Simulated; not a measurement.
# Layer-resolved density of states of Sr/Pd(100)

The density of states of Sr/Pd(100), projected onto the atoms of each layer (PBE, 6 × 6 k-points in the plane). Symbols along the top name the layers, the dashed line is the Fermi level. The brightest or darkest 1 % of values share one colour.

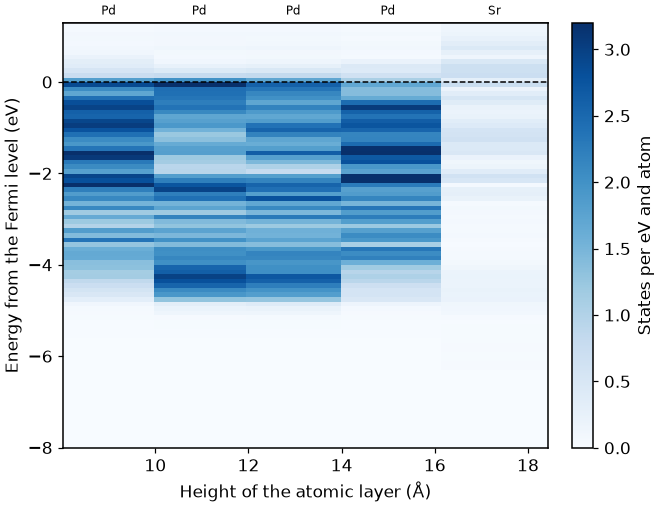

The filled Sr states in this window gather around −1.2 eV: 43 % of them lie within 0.75 eV of it. Within 1 eV of the Fermi level the Pd layer at 9.0 Å has the most states, 1.52 per eV and atom, and the Sr layer at 17.3 Å (one atom a cell, where full layers have four) the fewest, 0.40. There is one Sr atom to 30.3 Å² of surface. Sr sits on the upper face alone, on top of metal atoms; whether it would rather sit elsewhere isn't told here. The lower face is bare. Only some of the empty bands were computed, so the map stops below the last of them and may lack states near its top.

The run (relaxation of atoms and DOS, PBE, SrPd16, 17 atoms, k-mesh 6×6×1, cutoff 420 eV) took 6.1 min on 4 threads of Intel Xeon Platinum 8375C at 2.90GHz (Ice Lake), shared host.
